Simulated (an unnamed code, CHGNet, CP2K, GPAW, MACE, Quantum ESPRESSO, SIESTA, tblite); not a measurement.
**Twisted 2H-MoTe2/1T-TiSe2 bilayer, 21.79° (42 atoms) in SIESTA**

How do the settings of SIESTA change the result for twisted 2H-MoTe2/1T-TiSe2 bilayer, 21.79° (42 atoms)? A plane-wave run serves as the yardstick.

Main program and level: SIESTA 5.4.2; the method is named at each step.

### 1. Starting point

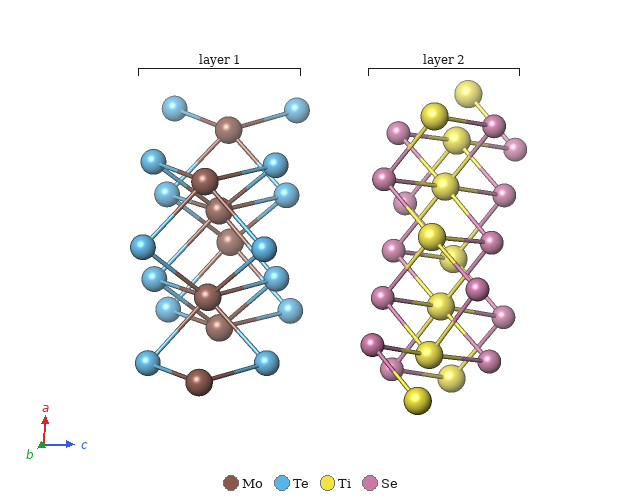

The starting structure, seen from the side, with the c axis across the page (molybdenum brown, tellurium blue, titanium yellow, selenium pink). Some periodic images of atoms are drawn too.

The cell holds 42 atoms: 7 Mo, 14 Te, 7 Ti and 14 Se. Cell: a = 9.339 Å, b = 9.339 Å, c = 26.040 Å, α = 90.0°, β = 90.0°, γ = 120.0°. 2H-MoTe2 (a = 3.52 Å) under 1T-TiSe2 (a = 3.54 Å), bilayer, commensurate cell of 7 unit cells a layer, twist 21.79 deg, both strained to the mean lattice constant; facing planes 3.34 Å apart; 16 Å of vacuum; layers as built, displaced by a Gaussian of 0.01 Å. Then every atom was moved at random, 0.03 Å r.m.s. a Cartesian component. Regions: layer 1, 21 atoms (7 Mo and 14 Te); layer 2, 21 atoms (7 Ti and 14 Se). Vacuum lies along c.

The yardstick, on the same geometry:

| Property | Result |
| --- | --- |
| method | Kohn-Sham DFT, PBE, SSSP efficiency 1.3.0 pseudopotentials, plane waves (Quantum ESPRESSO 7.5); sssp-pbe-1.3.0-efficiency, cutoffs 45/360 Ry, Γ point |
| r.m.s. force component | 0.4594 eV/Å |
| longest force | 1.826 eV/Å |
| time | 8.5 min on 4 MPI ranks of Arm Neoverse V2, shared host |
| CPU time | 34 min |

### 2. PBE, DZP, shift 0.01 Ry, mesh 500 Ry

Method: Kohn-Sham DFT, PBE, PseudoDojo 0.4.1 norm-conserving pseudopotentials (converted to PSML), numerical atomic orbitals (DZP), diagonalisation.

The .psml files are PseudoDojo norm-conserving potentials that we converted to this format, checked against plane waves on the same files for H, C, O, Si, Ge and Ca alone.

input.fdf

```
SystemLabel cell
NumberOfAtoms 42
NumberOfSpecies 4
%block ChemicalSpeciesLabel
  1 42 Mo
  2 52 Te
  3 22 Ti
  4 34 Se
%endblock ChemicalSpeciesLabel
LatticeConstant 1.0 Ang
%block LatticeVectors
  9.33950 0.00000 0.00000
  -4.66975 8.08824 0.00000
  0.00000 0.00000 26.04000
%endblock LatticeVectors
PAO.BasisSize DZP
PAO.EnergyShift 0.01 Ry
XC.Functional GGA
XC.Authors PBE
MeshCutoff 500 Ry
%block kgrid_Monkhorst_Pack
  1 0 0 0.0
  0 1 0 0.0
  0 0 1 0.0
%endblock kgrid_Monkhorst_Pack
SolutionMethod diagon
OccupationFunction FD
ElectronicTemperature 580 K
SCF.Mixer.Method Pulay
SCF.Mixer.Weight 0.05
SCF.Mixer.History 8
SCF.Mix Hamiltonian
MaxSCFIterations 300
SCF.DM.Tolerance 1e-04
SCF.H.Tolerance 1.0e-3 eV
WriteForces T
Write.HirshfeldPop T
Write.VoronoiPop T
Write.DM F
Write.H F
XML.Write F
AtomicCoordinatesFormat Fractional
%block AtomicCoordinatesAndAtomicSpecies
  0.19087 0.24155 0.37459 1
  0.23680 0.04399 0.44677 2
  0.23802 0.04425 0.30777 2
  0.33101 0.65844 0.37454 1
  0.38330 0.47485 0.44476 2
  0.37898 0.47520 0.30578 2
  0.48070 0.09906 0.37585 1
  0.52061 0.90240 0.44465 2
  0.52486 0.90809 0.30660 2
  0.62484 0.52489 0.37697 1
  0.66562 0.33367 0.44541 2
  0.66625 0.34130 0.30962 2
  0.76106 0.95644 0.37464 1
  0.80465 0.75899 0.44674 2
  0.81366 0.76295 0.30747 2
  0.89642 0.37388 0.37656 1
  0.95280 0.19148 0.44636 2
  0.95630 0.19351 0.30696 2
  0.04302 0.80566 0.37590 1
  0.09784 0.61669 0.44475 2
  0.09499 0.61987 0.30938 2
  0.13857 0.71240 0.63285 3
  0.38542 0.90748 0.69061 4
  0.33445 0.66928 0.57447 4
  0.99952 0.99874 0.63345 3
  0.23217 0.19591 0.69573 4
  0.19058 0.95021 0.57629 4
  0.28634 0.42239 0.63204 3
  0.52702 0.61826 0.69295 4
  0.47756 0.38110 0.57304 4
  0.56405 0.85135 0.63318 3
  0.80943 0.04689 0.69239 4
  0.76221 0.81072 0.57318 4
  0.43092 0.14114 0.63279 3
  0.67095 0.33237 0.69356 4
  0.62141 0.09469 0.57231 4
  0.71911 0.57185 0.63461 3
  0.94693 0.75617 0.69295 4
  0.90209 0.52396 0.57580 4
  0.85870 0.28782 0.63401 3
  0.09758 0.46885 0.69275 4
  0.04999 0.24378 0.57400 4
%endblock AtomicCoordinatesAndAtomicSpecies
```

Launch:

```bash
> OMP_NUM_THREADS=1 siesta < input.fdf > output.txt
```

The log of the run:

```text
Version         : 5.4.2
reinit: System Name:
reinit: System Label: cell
initatom: Reading input for the pseudopotentials and atomic orbitals ----------
Species number:   1 Atomic number:   42 Label: Mo
Species number:   2 Atomic number:   52 Label: Te
Species number:   3 Atomic number:   22 Label: Ti
Species number:   4 Atomic number:   34 Label: Se
Ground state valence configuration (from tables):   5s01  5p00  4d05  4f00
Ground state valence configuration (from tables):   5s02  5p04  5d00  4f00
Ground state valence configuration (from tables):   4s02  4p00  3d02  4f00
Ground state valence configuration (from tables):   4s02  4p04  4d00  4f00
---- Processing specs for species: Mo
GGA--PBE XC_GGA_X_PBE--XC_GGA_C_PBE pb
Semicore shell(s) with  8 electrons included in the valence for Mo
---- Processing specs for species: Te
GGA--PBE XC_GGA_X_PBE--XC_GGA_C_PBE pb
Semicore shell(s) with 10 electrons included in the valence for Te
---- Processing specs for species: Ti
GGA--PBE XC_GGA_X_PBE--XC_GGA_C_PBE pb
Semicore shell(s) with  8 electrons included in the valence for Ti
---- Processing specs for species: Se
GGA--PBE XC_GGA_X_PBE--XC_GGA_C_PBE pb
Semicore shell(s) with 10 electrons included in the valence for Se
Semicore shell(s): 4s 4p
Fallback to non-perturbative polarization scheme for Mo
Please see the manual if this is not desired in principle
Semicore shell(s): 4d
Fallback to non-perturbative polarization scheme for Te
Please see the manual if this is not desired in principle
Semicore shell(s): 3s 3p
Fallback to non-perturbative polarization scheme for Ti
Please see the manual if this is not desired in principle
Semicore shell(s): 3d
Fallback to non-perturbative polarization scheme for Se
Please see the manual if this is not desired in principle
Mo pseudopotential only contains V_ls up to l=2 -- lmxkb reset.
Te pseudopotential only contains V_ls up to l=2 -- lmxkb reset.
Ti pseudopotential only contains V_ls up to l=2 -- lmxkb reset.
[... lines left out ...]
Total number of electrons:   630.000000
[... lines left out ...]
        0.000000    0.000000   26.040000
outcell: Cell vector modules (Ang)   :    9.339500    9.339496   26.040000
outcell: Cell angles (23,13,12) (deg):     90.0000     90.0000    120.0000
outcell: Cell volume (Ang**3)        :   1967.0647
Gamma-point calculation with multiply-connected orbital pairs
Gamma-point calculation with multiply-connected orbital pairs
Folding of H and S implicitly performed
Folding of H and S implicitly performed
new_DM -- step:     1
Initializing Density Matrix...
Attempting to read DM from file... Failed...
DM filled with atomic data:
InitMesh: MESH = 120 x 120 x 360 = 5184000
InitMesh: Mesh cutoff (required, used) =   500.000   528.232 Ry
stepf: Fermi-Dirac step function
        iscf     Eharris(eV)        E_KS(eV)     FreeEng(eV)     dDmax    Ef(eV) dHmax(eV)
   scf:    1  -110406.538878  -110678.277027  -110678.434993  1.644360 -2.662129 28.816149
   scf:    2  -110790.098386  -110740.928172  -110740.932626  0.117680 -3.159455 16.648225
   scf:    3  -110817.769880  -110786.396121  -110786.427307  0.123089 -3.713271  7.772173
[...]
scf:   24  -110804.078909  -110804.078903  -110804.354038  0.000024 -4.057105  0.001324
   scf:   25  -110804.078919  -110804.078911  -110804.354038  0.000045 -4.057060  0.000543
SCF Convergence by DM+H criterion
max |DM_out - DM_in|         :     0.0000454878
max |H_out - H_in|      (eV) :     0.0005425467
SCF cycle converged after 25 iterations
Using DM_out to compute the final energy and forces
siesta: E_KS(eV) =          -110804.0789
siesta: E_KS - E_eggbox =   -110804.0789
siesta: Atomic forces (eV/Ang):
     1    0.326443   -0.617060    1.208046
     2   -0.176853    0.323402   -0.432598
     3   -0.076338    0.217705   -0.757400
[...]
41   -0.326211    0.752535    0.367132
    42    0.152258   -0.042330   -0.292889
----------------------------------------
   Tot    0.002181   -0.012165   -0.002011
----------------------------------------
   Max    2.074287
   Res    0.544068    sqrt( Sum f_i^2 / 3N )
----------------------------------------
   Max    2.074287    constrained
Stress tensor Voigt[x,y,z,yz,xz,xy] (kbar):      -12.22      -10.36      -25.07       -3.04        0.23        0.34
(Free)E + p*V (eV/cell)  -110784.8536
Target enthalpy (eV/cell)  -110804.3540
siesta: Program's energy decomposition (eV):
siesta: Ebs     =    -20156.339542
siesta: Eions   =    132714.202906
siesta: Ena     =     12930.084858
siesta: Ekin    =     60344.171677
siesta: Enl     =    -29727.716872
siesta: DEna    =       596.025696
siesta: DUscf   =        15.364721
siesta: Ex      =    -20972.932668
siesta: Ec      =     -1274.873418
siesta: Exc     =    -22247.806086
siesta: Eharris =   -110804.078919
siesta: Etot    =   -110804.078911
siesta: FreeEng =   -110804.354038
siesta: Final energy (eV):
siesta:  Band Struct. =  -20156.339542
siesta:       Kinetic =   60344.171677
siesta:       Hartree =  299827.757298
siesta:         Exch. =  -20972.932668
siesta:         Corr. =   -1274.873418
siesta:   Exch.-corr. =  -22247.806086
siesta:  Ion-electron = -664027.656232
siesta:       Ion-ion =  215299.454432
siesta:         Total = -110804.078911
siesta:         Fermi =      -4.057060
siesta: Stress tensor (static) (eV/Ang**3):
siesta:    -0.007625    0.000211    0.000146
siesta:     0.000211   -0.006467   -0.001896
siesta:     0.000146   -0.001896   -0.015649
siesta: Cell volume =       1967.064659 Ang**3
siesta: Pressure (static):
siesta:                Solid            Molecule  Units
siesta:           0.00010797          0.00005407  Ry/Bohr**3
siesta:           0.00991348          0.00496415  eV/Ang**3
siesta:          15.88313907          7.95343831  kBar
    Orbital volume contribution        =          30.237869 eV
    (Free)E + p_basis*V_orbitals       =     -110774.116170 eV
    (Free)Eharris+ p_basis*V_orbitals  =     -110774.116178 eV
siesta: Electric dipole (a.u.)  =    0.000000    0.000000   -0.585711
siesta: Electric dipole (Debye) =    0.000000    0.000000   -1.488729
Hirshfeld Atomic Populations:
Atom #   charge [q] valence [e]  Species
     1     0.135245   13.864755  Mo
     2    -0.046359   16.046359  Te
     3    -0.067124   16.067124  Te
     4     0.134598   13.865402  Mo
     5    -0.052334   16.052334  Te
[...]
7     0.134339   13.865661  Mo
[...]
22     0.097924   11.902076  Ti
    23    -0.048485   16.048485  Se
    24    -0.067436   16.067436  Se
    25     0.096273   11.903727  Ti
    26    -0.050243   16.050243  Se
[...]
28     0.091942   11.908058  Ti
[...]
--------------------
 Total    -0.000032
Voronoi Atomic Populations:
Atom #   charge [q] valence [e]  Species
[...]
16     0.072723   13.927277  Mo
[...]
19     0.079374   13.920626  Mo
    20    -0.024330   16.024330  Te
    21    -0.038654   16.038654  Te
[...]
37     0.111774   11.888226  Ti
[...]
40     0.117268   11.882732  Ti
    41    -0.067825   16.067825  Se
    42    -0.070549   16.070549  Se
--------------------
 Total    -0.000031
```

Banners, paths, timers and routine set-up lines are dropped from the logs unmarked, and long logs keep their key lines alone; longer cuts are marked.

Compared with the plane-wave run:

- r.m.s. force component: 0.5441 eV/Å
- r.m.s. difference of force components: 130.9 meV/Å
- longest difference of force vectors: 393.5 meV/Å
- force difference over r.m.s. force: 28.5 %
- slope of forces against the reference's: 1.161
- correlation of force components: 0.98

This run lies far from the reference in forces at the same functional. Basis and potentials both differ; the latter hold 630 valence electrons against the reference's 350.

Length of the force difference by element (eV/Å):

```
element  atoms   mean  most
     Mo      7   0.13  0.19
     Se     14   0.23  0.35
     Te     14   0.28  0.39
     Ti      7  0.083  0.13
```

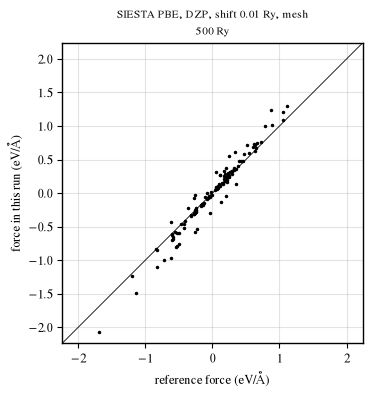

Force components against those of the reference; the line marks equality.

Local excerpt of 11 atoms (numbers count through the whole input) about Te12, which bears the longest force; x, y, z are measured from there.

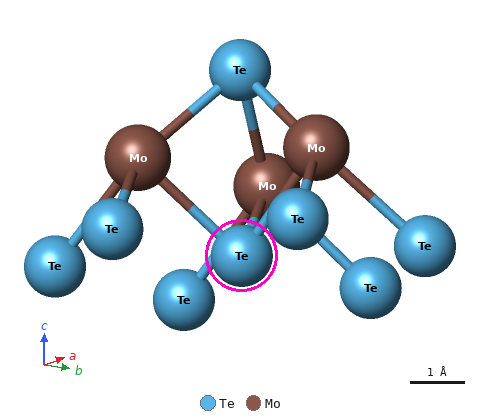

The atoms of the table, within 3.6 Å (arrows a, b, c point along x, y, z); some may hide others; the central atom is ringed.

```csv
atom,x,y,z,distance (Å),bonds,Hirshfeld charge (e),Fx,Fy,Fz (eV/Å)
Te12,0.00,0.00,0.00,0.00,3,-0.07,0.40,-0.65,-2.07
Mo10,-1.24,1.48,1.75,2.61,6,0.13,-1.24,0.32,-0.01
Mo16,2.00,0.26,1.74,2.66,6,0.13,0.76,0.63,0.28
Mo7,-0.60,-1.96,1.72,2.68,6,0.13,-0.63,-0.33,0.59
Te15,-0.59,3.41,-0.06,3.46,3,-0.06,-0.59,0.08,-1.00
Te6,-3.31,1.08,-0.10,3.48,3,-0.06,0.72,0.07,-0.80
Te21,2.70,2.25,-0.01,3.52,3,-0.07,-0.18,-0.58,-1.49
Te11,0.03,-0.06,3.54,3.54,3,-0.06,0.11,-0.18,1.25
Te3,-2.61,-2.40,-0.05,3.55,3,-0.07,-0.08,0.22,-0.76
Te9,0.70,-3.50,-0.08,3.57,3,-0.07,-0.09,-0.30,-0.80
Te18,3.40,-1.20,-0.07,3.60,3,-0.07,-0.46,-0.07,-1.11
```

Forces lie 28 % from the reference's.

### 3. PBE, SZ, shift 0.01 Ry, mesh 500 Ry

Method: Kohn-Sham DFT, PBE, PseudoDojo 0.4.1 norm-conserving pseudopotentials (converted to PSML), numerical atomic orbitals (SZ), diagonalisation.

input.fdf: that of step 2 with these lines changed.

```diff
@@ -15,3 +15,3 @@
 %endblock LatticeVectors
-PAO.BasisSize DZP
+PAO.BasisSize SZ
 PAO.EnergyShift 0.01 Ry
```

The log of the run:

```text
Version         : 5.4.2
reinit: System Name:
reinit: System Label: cell
initatom: Reading input for the pseudopotentials and atomic orbitals ----------
Species number:   1 Atomic number:   42 Label: Mo
Species number:   2 Atomic number:   52 Label: Te
Species number:   3 Atomic number:   22 Label: Ti
Species number:   4 Atomic number:   34 Label: Se
Ground state valence configuration (from tables):   5s01  5p00  4d05  4f00
Ground state valence configuration (from tables):   5s02  5p04  5d00  4f00
[... lines left out ...]
SCF Convergence by DM+H criterion
[... lines left out ...]
SCF cycle converged after 28 iterations
[... lines left out ...]
   Max    2.783486
[... lines left out ...]
   Max    2.783486    constrained
Stress tensor Voigt[x,y,z,yz,xz,xy] (kbar):      -15.32      -13.33      -21.97       -3.13        0.25        0.47
[... lines left out ...]
siesta: FreeEng =   -110742.918000
[... lines left out ...]
siesta:         Fermi =      -4.148891
[... lines left out ...]
siesta:          16.87391629          9.76731394  kBar
    Orbital volume contribution        =          15.077872 eV
    (Free)E + p_basis*V_orbitals       =     -110727.840127 eV
    (Free)Eharris+ p_basis*V_orbitals  =     -110727.840130 eV
siesta: Electric dipole (a.u.)  =    0.000000    0.000000   -0.948377
siesta: Electric dipole (Debye) =    0.000000    0.000000   -2.410533
Hirshfeld Atomic Populations:
Atom #   charge [q] valence [e]  Species
     1     0.125100   13.874900  Mo
     2    -0.041842   16.041842  Te
     3    -0.062328   16.062328  Te
     4     0.125298   13.874702  Mo
     5    -0.044323   16.044323  Te
[...]
7     0.124016   13.875984  Mo
[...]
22     0.181988   11.818012  Ti
    23    -0.092919   16.092919  Se
    24    -0.109308   16.109308  Se
    25     0.182814   11.817186  Ti
    26    -0.092259   16.092259  Se
[...]
28     0.175118   11.824882  Ti
[...]
--------------------
 Total    -0.000024
Voronoi Atomic Populations:
Atom #   charge [q] valence [e]  Species
[...]
16     0.088300   13.911700  Mo
[...]
19     0.097910   13.902090  Mo
    20    -0.036872   16.036872  Te
    21    -0.050402   16.050402  Te
[...]
37     0.219523   11.780477  Ti
[...]
40     0.223689   11.776311  Ti
    41    -0.118709   16.118709  Se
    42    -0.124926   16.124926  Se
--------------------
 Total    -0.000024
```

Compared with the plane-wave run:

```
r.m.s. force component                  : 0.696 eV/Å
r.m.s. difference of force components   : 362.5 meV/Å
longest difference of force vectors     : 1107 meV/Å
force difference over r.m.s. force      : 78.9 %
slope of forces against the reference's : 1.336
correlation of force components         : 0.882
```

This is a coarse setting, run to see what it loses.

Against the first run (28 %), the force difference from the reference is 79 %, with 392 basis functions against 770: the smaller basis costs accuracy.

### 4. PBE, DZP, shift 0.02 Ry, mesh 500 Ry

Method: Kohn-Sham DFT, PBE, PseudoDojo 0.4.1 norm-conserving pseudopotentials (converted to PSML), numerical atomic orbitals (DZP), diagonalisation.

input.fdf: that of step 3 with these lines changed.

```diff
@@ -15,4 +15,4 @@
 %endblock LatticeVectors
-PAO.BasisSize SZ
-PAO.EnergyShift 0.01 Ry
+PAO.BasisSize DZP
+PAO.EnergyShift 0.02 Ry
 XC.Functional GGA
```

The log of the run:

```text
Version         : 5.4.2
reinit: System Name:
reinit: System Label: cell
initatom: Reading input for the pseudopotentials and atomic orbitals ----------
Species number:   1 Atomic number:   42 Label: Mo
Species number:   2 Atomic number:   52 Label: Te
Species number:   3 Atomic number:   22 Label: Ti
Species number:   4 Atomic number:   34 Label: Se
[... lines left out ...]
SCF Convergence by DM+H criterion
[... lines left out ...]
SCF cycle converged after 24 iterations
[... lines left out ...]
   Max    1.842394
[... lines left out ...]
   Max    1.842394    constrained
Stress tensor Voigt[x,y,z,yz,xz,xy] (kbar):       -1.55        0.38      -11.26       -3.01        0.28        0.31
[... lines left out ...]
siesta: FreeEng =   -110763.506500
[... lines left out ...]
siesta:         Fermi =      -3.396902
[... lines left out ...]
siesta:           4.14214000          0.91879677  kBar
[... lines left out ...]
     3    -0.080745   16.080745  Te
     4     0.162385   13.837615  Mo
     5    -0.066255   16.066255  Te
[...]
7     0.161512   13.838488  Mo
[...]
22     0.075820   11.924180  Ti
    23    -0.035667   16.035667  Se
    24    -0.056506   16.056506  Se
    25     0.074242   11.925758  Ti
    26    -0.039939   16.039939  Se
[...]
28     0.070850   11.929150  Ti
[...]
--------------------
 Total     0.000057
Voronoi Atomic Populations:
Atom #   charge [q] valence [e]  Species
[...]
16     0.084311   13.915689  Mo
[...]
19     0.092461   13.907539  Mo
    20    -0.026862   16.026862  Te
    21    -0.045329   16.045329  Te
[...]
37     0.082672   11.917328  Ti
[...]
40     0.087720   11.912280  Ti
    41    -0.053901   16.053901  Se
    42    -0.058416   16.058416  Se
--------------------
 Total     0.000057
```

Compared with the plane-wave run:

```yaml
r_m_s_force_component: 0.5132 eV/Å
r_m_s_difference_of_force_components: 105.3 meV/Å
longest_difference_of_force_vectors: 380.2 meV/Å
force_difference_over_r_m_s_force: 22.93 %
slope_of_forces_against_the_reference_s: 1.097
correlation_of_force_components: 0.9826
```

Against the first run (28 %), the force difference from the reference is 23 %: tighter orbitals come nearer here, likely by a cancellation of errors.

[end of part 1 of 2]

[Also dropped from logs without a mark: logging warnings of Python, and SIESTA's first energy breakdown and zero terms.]

[Logs are printed without paths, hosts, clocks, repeated set-up lines and the standing remarks that a program may print on its own settings, such as how far it seeks lower states.]

[Hosts, paths, dates, database ids (printed as entryN), source tags and the programs' standing remarks are cut or masked in the printed files.]
